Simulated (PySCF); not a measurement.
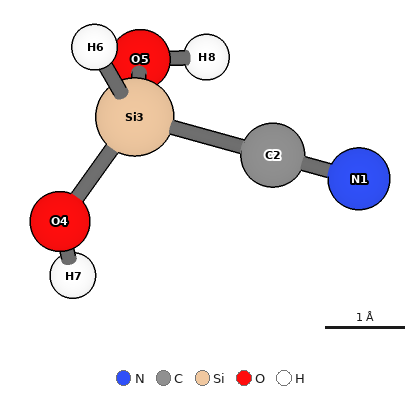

Figure 1. The input geometry of run A (ball-and-stick view, seen at a tilt; atoms are numbered from 1 in the order of the input). Bond lengths as drawn: C–N 1.16 Å, C–Si 1.87 Å, H–O 0.96 Å, H–Si 1.47 Å and O–Si 1.64 to 1.65 Å.

## CH₃NO₂Si: one change and its effect

System: CH₃NO₂Si, SMILES N#C[SiH](O)O.
Method of run A: GIAO PBE0/6-31G* NMR shielding, non-relativistic, gas phase (PySCF 2.14.0).

The geometry comes from this level: PBE0-D3(BJ)/def2-SVP. Text and figures count atoms from 1; the logs count them from 0 in places.

## The input, run A
```
{"job": {"kind": "nmr", "xc": "PBE0", "basis": "6-31G*", "pop": true}, "charge": 0, "multiplicity": 1}
N      2.478950     0.838482    -0.365233
C      1.439092     0.449709    -0.029768
Si    -0.262628    -0.148773     0.464958
O     -0.483329    -1.683541    -0.075722
O     -1.311338     0.934412    -0.200462
H     -0.364757    -0.204779     1.931974
H     -0.484623    -1.841536    -1.024784
H     -0.957233     1.635341    -0.755108
```

The first line tells a small driver script what to run in PySCF; the rest is the geometry in Å.

Command:
```bash
OMP_NUM_THREADS=1 python <driver script> task.json out
```

Hardware: 1 CPU thread, shared host.

## Output (run A)
```
coarse grid: 7808 points
cycle   1  E = -534.1324919160  dE =  6.092e-01  |g| = 9.475e-01  |ddm| = 2.863e+00
cycle   2  E = -533.8244792634  dE =  3.080e-01  |g| = 1.556e+00  |ddm| = 1.703e+00
cycle   3  E = -534.2938599667  dE = -4.694e-01  |g| = 2.461e-01  |ddm| = 1.159e+00
cycle   4  E = -534.3050113073  dE = -1.115e-02  |g| = 1.074e-01  |ddm| = 2.089e-01
cycle   5  E = -534.3075348931  dE = -2.524e-03  |g| = 1.341e-02  |ddm| = 7.931e-02
cycle   6  E = -534.3075834938  dE = -4.860e-05  |g| = 1.800e-03  |ddm| = 1.430e-02
cycle   7  E = -534.3075843269  dE = -8.331e-07  |g| = 4.163e-04  |ddm| = 2.058e-03
final grid: 72664 points
cycle   8  E = -534.2558100768  dE = -1.157e-05  |g| = 5.609e-03  |ddm| = 1.232e-02
cycle   9  E = -534.2558029314  dE =  7.145e-06  |g| = 8.274e-03  |ddm| = 1.052e-02
cycle  10  E = -534.2558164975  dE = -1.357e-05  |g| = 1.453e-03  |ddm| = 6.263e-03
cycle  11  E = -534.2558169478  dE = -4.503e-07  |g| = 4.179e-04  |ddm| = 1.082e-03
cycle  12  E = -534.2558169846  dE = -3.688e-08  |g| = 5.647e-05  |ddm| = 3.102e-04
cycle  13  E = -534.2558169855  dE = -8.267e-10  |g| = 8.869e-06  |ddm| = 5.547e-05
converged SCF energy = -534.2558169855

GIAO shielding tensors (ppm)
atom      isotropic    diamagn.    paramagn.     s11        s22        s33       span
  0 N      -50.260     336.176    -386.436   -232.753   -219.676    301.649    534.402
  1 C       79.930     260.517    -180.587    -26.423    -22.213    288.427    314.850
  2 Si     464.838     880.628    -415.790    399.855    489.771    504.888    105.033
  3 O      273.306     390.115    -116.809    227.805    295.103    297.009     69.204
  4 O      274.775     390.855    -116.080    227.869    286.374    310.083     82.213
  5 H       27.179      28.669      -1.490     24.055     24.595     32.887      8.833
  6 H       29.858      28.263       1.595     23.111     25.133     41.329     18.219
  7 H       29.744      28.710       1.034     22.947     25.516     40.769     17.822
```

For run B the input was changed thus:
```diff
-"basis": "6-31G*"
+"basis": "def2-SVP"
```

What does this change do to the results?

The total energy of run B is 155.7 kcal/mol higher, which measures the change of settings and not a stability. The HOMO goes from −9.48 to −9.54 eV. The LUMO goes from −0.42 to −0.54 eV. Of all shieldings, the largest change is that of N1, by −9.8 ppm. The number of SCF iterations is the same. The basis functions go from 80 to 89.

## Output (run B)
```
coarse grid: 7808 points
cycle   1  E = -533.7550991153  dE =  5.726e-01  |g| = 9.540e-01  |ddm| = 3.068e+00
cycle   2  E = -533.4371666388  dE =  3.179e-01  |g| = 1.574e+00  |ddm| = 1.818e+00
cycle   3  E = -533.9169277789  dE = -4.798e-01  |g| = 2.514e-01  |ddm| = 1.240e+00
cycle   4  E = -533.9286138519  dE = -1.169e-02  |g| = 1.071e-01  |ddm| = 2.159e-01
cycle   5  E = -533.9311282136  dE = -2.514e-03  |g| = 1.335e-02  |ddm| = 7.718e-02
cycle   6  E = -533.9311757879  dE = -4.757e-05  |g| = 1.889e-03  |ddm| = 1.503e-02
cycle   7  E = -533.9311766993  dE = -9.114e-07  |g| = 4.217e-04  |ddm| = 2.314e-03
final grid: 72664 points
cycle   8  E = -534.0076789023  dE = -1.143e-05  |g| = 6.673e-03  |ddm| = 1.510e-02
cycle   9  E = -534.0076677590  dE =  1.114e-05  |g| = 1.011e-02  |ddm| = 1.226e-02
cycle  10  E = -534.0076874404  dE = -1.968e-05  |g| = 1.449e-03  |ddm| = 7.368e-03
cycle  11  E = -534.0076878958  dE = -4.554e-07  |g| = 3.232e-04  |ddm| = 1.066e-03
cycle  12  E = -534.0076879185  dE = -2.264e-08  |g| = 5.854e-05  |ddm| = 2.676e-04
cycle  13  E = -534.0076879194  dE = -9.054e-10  |g| = 7.832e-06  |ddm| = 5.912e-05
converged SCF energy = -534.0076879194

GIAO shielding tensors (ppm)
atom      isotropic    diamagn.    paramagn.     s11        s22        s33       span
  0 N      -60.090     326.725    -386.815   -245.520   -233.594    298.843    544.362
  1 C       75.891     273.428    -197.537    -32.070    -28.634    288.378    320.448
  2 Si     473.494     881.916    -408.423    413.469    495.982    511.029     97.560
  3 O      281.616     385.228    -103.612    238.155    299.381    307.311     69.156
  4 O      282.658     386.426    -103.768    234.462    297.338    316.174     81.712
  5 H       26.970      28.775      -1.804     23.770     24.505     32.637      8.867
  6 H       29.358      30.969      -1.611     22.360     24.391     41.323     18.963
  7 H       29.270      31.685      -2.415     22.305     24.788     40.718     18.413
```

## The two runs side by side

| quantity | run A | run B |
| --- | --- | --- |
| outcome | converged | converged |
| total energy (hartree) | −534.255817 | −534.007688 |
| HOMO (eV) | −9.48 | −9.54 |
| LUMO (eV) | −0.42 | −0.54 |
| dipole moment (D) | 2.25 | 2.28 |
| shielding of N1 (ppm) | −50.3 | −60.1 |
| shielding of C2 (ppm) | 79.9 | 75.9 |
| shielding of Si3 (ppm) | 464.8 | 473.5 |
| shielding of O4 (ppm) | 273.3 | 281.6 |
| shielding of O5 (ppm) | 274.8 | 282.7 |
| shielding of H7 (ppm) | 29.9 | 29.4 |
| shielding of H8 (ppm) | 29.7 | 29.3 |
| SCF iterations | 13 | 13 |
| basis functions | 80 | 89 |
| wall time (shared host) | 4.7 s | 4.8 s |

Hardware for the timed runs behind this: one thread of Arm Neoverse V2. The machines were shared with other jobs.
